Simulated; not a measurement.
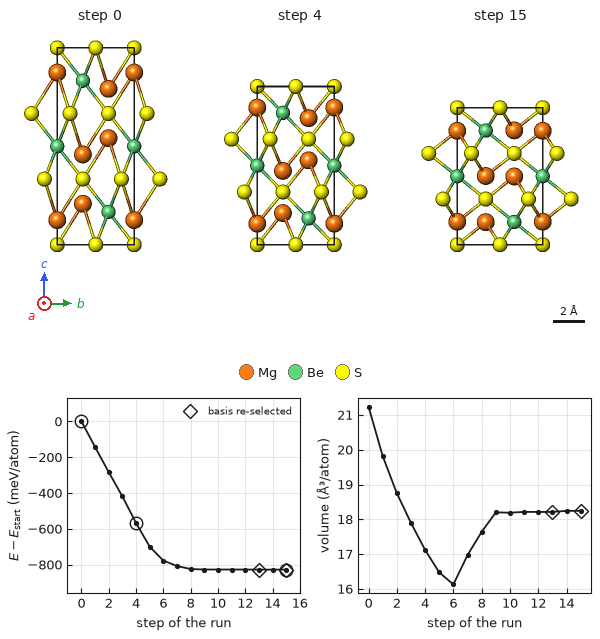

Frames of a relaxation of a crystal of Mg₂BeS₃ (built on the Mg2SiNi3-166 type type), marked on the history of the run. A ball-and-stick model of the conventional cell (3 times the calculation's cell), seen along the a axis. Lengths and directions refer to the drawn axes.

Method: DFT, PBEsol, plane waves, PAW.

Input file:
```yaml
crystal:
  lattice:
    - [2.92018828, 1.68597149, 4.31359647]
    - [-2.92018828, 1.68597149, 4.31359647]
    - [0.0, -3.37194298, 4.31359647]
  atoms:
    - { symbol: Mg, position: [0.125311, 0.125311, 0.125311] }
    - { symbol: Mg, position: [0.874689, 0.874689, 0.874689] }
    - { symbol: Be, position: [0.5, 0.5, 0.5] }
    - { symbol: S, position: [0.5, 0.5, 0.0] }
    - { symbol: S, position: [0.5, 0.0, 0.5] }
    - { symbol: S, position: [0.0, 0.5, 0.5] }
kpoints:
  mp_grid: { grid: [4, 4, 4] }
hamiltonian:
  xc: pbesol
scf:
  occupations: { method: fermi_dirac, width: 0.03 }
relax:
  f_tol: 0.01
  cell: {}
  max_steps: 120
```

Launched with:
```bash
dft run input.yaml --threads 2 --pin off --max-ram 2211MiB --backend cpu --events-out ev --progress --plain --runs-dir out
```

> What happens along the run?

The energy falls by 828 meV per atom in 13 accepted moves (15 points after the start). The largest force component goes from 0.12 to 0.00026 eV/Å. Pressure: −9.57 GPa at the start and 0.00 GPa at the end. The SCF was repeated twice at an unchanged geometry on a basis and grid sized afresh for the cell, which shifted the energy by 0.5 meV per atom at most. The largest moves relative to the cell, 0.39 Å, are those of Mg1 and Mg2. Mg2 goes along −c. S and Be stay in place. The drawn cell changes as follows: a = b 5.840 → 6.489 Å (+11.1 %), c 12.941 → 9.005 Å (−30.4 %); the volume changes by −14.1 %. Among the contacts that change: Mg1–S4 3.176 → 2.391 Å, Be3–S4 2.738 → 2.400 Å, S4–S5 2.920 → 3.245 Å. The space group stays R-3m (No. 166). Energy changes below include the shifts from bases selected anew. From step 0 to 4: Mg atoms move most (0.08 Å), volume −19.4 %, energy −567 meV per atom. From step 4 to 15: Mg atoms move most (0.32 Å), volume +6.6 %, energy −260 meV per atom.

```json
{"step": "0", "E − E(0), meV/atom": "0.00", "largest force component, eV/Å": "0.1191", "pressure, GPa": "-9.57", "volume, Å³/atom": "21.237", "note": ""}
{"step": "1", "E − E(0), meV/atom": "-143.36", "largest force component, eV/Å": "0.1934", "pressure, GPa": "-8.19", "volume, Å³/atom": "19.816", "note": ""}
{"step": "2", "E − E(0), meV/atom": "-283.57", "largest force component, eV/Å": "0.3933", "pressure, GPa": "-6.76", "volume, Å³/atom": "18.750", "note": ""}
{"step": "3", "E − E(0), meV/atom": "-419.08", "largest force component, eV/Å": "0.5648", "pressure, GPa": "-5.09", "volume, Å³/atom": "17.897", "note": ""}
{"step": "4", "E − E(0), meV/atom": "-567.35", "largest force component, eV/Å": "0.6905", "pressure, GPa": "-2.27", "volume, Å³/atom": "17.120", "note": ""}
{"step": "5", "E − E(0), meV/atom": "-699.71", "largest force component, eV/Å": "0.7816", "pressure, GPa": "0.53", "volume, Å³/atom": "16.473", "note": ""}
{"step": "6", "E − E(0), meV/atom": "-777.08", "largest force component, eV/Å": "0.4369", "pressure, GPa": "3.94", "volume, Å³/atom": "16.128", "note": ""}
{"step": "7", "E − E(0), meV/atom": "-807.53", "largest force component, eV/Å": "0.5875", "pressure, GPa": "1.59", "volume, Å³/atom": "16.972", "note": ""}
{"step": "8", "E − E(0), meV/atom": "-824.12", "largest force component, eV/Å": "0.1876", "pressure, GPa": "1.83", "volume, Å³/atom": "17.640", "note": ""}
{"step": "9", "E − E(0), meV/atom": "-826.91", "largest force component, eV/Å": "0.0603", "pressure, GPa": "-0.18", "volume, Å³/atom": "18.199", "note": ""}
{"step": "10", "E − E(0), meV/atom": "-826.99", "largest force component, eV/Å": "0.0160", "pressure, GPa": "-0.01", "volume, Å³/atom": "18.190", "note": ""}
{"step": "11", "E − E(0), meV/atom": "-827.00", "largest force component, eV/Å": "0.0011", "pressure, GPa": "-0.01", "volume, Å³/atom": "18.213", "note": ""}
{"step": "12", "E − E(0), meV/atom": "-827.00", "largest force component, eV/Å": "0.0011", "pressure, GPa": "0.00", "volume, Å³/atom": "18.212", "note": ""}
{"step": "13", "E − E(0), meV/atom": "-827.52", "largest force component, eV/Å": "0.0008", "pressure, GPa": "0.06", "volume, Å³/atom": "18.212", "note": "same geometry, new basis"}
{"step": "14", "E − E(0), meV/atom": "-827.52", "largest force component, eV/Å": "0.0003", "pressure, GPa": "0.00", "volume, Å³/atom": "18.243", "note": ""}
{"step": "15", "E − E(0), meV/atom": "-827.52", "largest force component, eV/Å": "0.0003", "pressure, GPa": "0.00", "volume, Å³/atom": "18.243", "note": "same geometry, new basis"}
```

The PBEsol relaxation behind this (6 atoms in its input) took 11 s of wall time on 2 threads of Intel Xeon 6975P-C (Granite Rapids), with a peak memory of 0.43 GiB. The host was shared, so the time is rough. The program was a development build.
